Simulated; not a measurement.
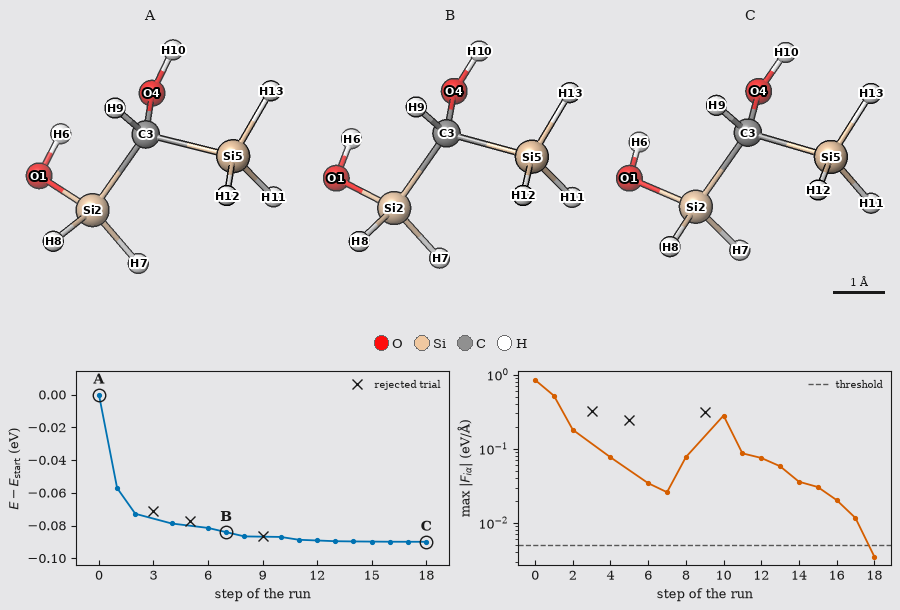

Frames of a relaxation of CH₈O₂Si₂, marked on the history of the run. The picture is a ball-and-stick view, seen at a tilt.

The start comes from PBE-D4/def2-SVP.

Theory: RKS PBE0-D4/def2-TZVP. Settings: force threshold 0.005 eV/Å; at most 150 steps.

Describe the path.

Answer. The largest move after the best rigid fit is that of H6, 0.46 Å. By element the largest moves are H 0.46 Å, O 0.31 Å, Si 0.11 Å, C 0.07 Å. Near-neighbour distances that change, for instance: O1–Si2 1.681 → 1.645 Å, Si2–C3 1.918 → 1.885 Å, O1–H6 0.982 → 0.960 Å, Si2–H7 1.507 → 1.488 Å. Bond angles that change, for instance: Si2–O1–H6 106.5° → 114.6°, O1–Si2–C3 104.0° → 109.4°, O1–Si2–H8 110.3° → 107.4°. Among other motions, groups turn about O1–Si2 by about 20°. Over 15 accepted moves (18 points after the start) the energy falls by 0.090 eV. Largest force component: 0.85 eV/Å at the start, 0.0035 eV/Å at the end. The line search rejected the trial steps at points 3, 5, 9 of the run, counted from 0. From step 0 to 7: H6 moves most (0.22 Å), energy −0.084 eV. From step 7 to 18: H7 moves most (0.28 Å), energy −0.006 eV.

The PBE0-D4/def2-TZVP relaxation behind this (13 atoms in its input) took 75 s of wall time on 4 threads of Arm Neoverse V1. Command: `dft run in.yaml --threads 4 --pin off --events-out ev --progress --plain --max-ram 10444MiB`. The host was shared with other jobs. The program was a development build.
